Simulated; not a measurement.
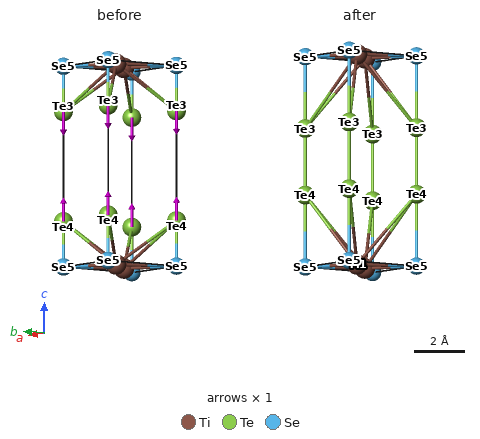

The structure of a crystal of Ti₂Te₂Se (a generated structure, set up in P6/mmm) (coarse preliminary run) before (left) and after (right) a relaxation, at one scale. The purple arrows give the displacements (the part carried along by the change of the cell is left out), at their true length.

A ball-and-stick model of the cell of the calculation, seen from a free direction.

Theory: DFT PBE, scalar-relativistic, plane waves, PAW. (plane-wave cutoff 420 eV; k-point mesh 6 × 6 × 2; occupations gaussian; smearing width 0.1 eV; collinear spin; cell and atoms relaxed; force threshold 0.04 eV/Å; at most 70 steps)

Q: What changed between the two?

A: The run was cut off at its time limit before the relaxation converged, so the last structure is only a point on the way. The largest moves relative to the cell, 0.98 Å, are those of Te atoms. Ti and Se stay in place. The volume changes by +1.4 %, with a = b 4.622 → 4.548 Å (−1.6 %), c 8.158 → 8.548 Å (+4.8 %). Some distances before and after: Te–Te 4.457 → 2.708 Å, Se–Te 1.850 → 2.920 Å, Te–Ti 3.247 → 3.927 Å, Ti–Ti 2.668 → 2.626 Å. New bonds form: Te–Te (4.46 → 2.71 Å). The space group stays P6/mmm (No. 191). After 11 geometry steps the energy has fallen by 3412 meV per atom. The largest force component goes from 32 to 0.52 eV/Å. The pressure goes from 43.16 to 0.50 GPa. The program noted that the starting moments weren't kept.

Limits of the set-up: layers or molecules are held without a dispersion correction, so their spacing is unreliable.

Time and hardware: the PBE cell relaxation behind this (5 atoms in its input) was stopped at its time limit after 10 min of wall time on one thread of Arm Neoverse V2, with a peak memory of 0.5 GiB. Command: `dft run input.yaml --threads 1 --pin off --max-ram 2560MiB --backend cpu --events-out ev --progress --plain --runs-dir out`. The host was shared, so the time is rough. The program was a development build.
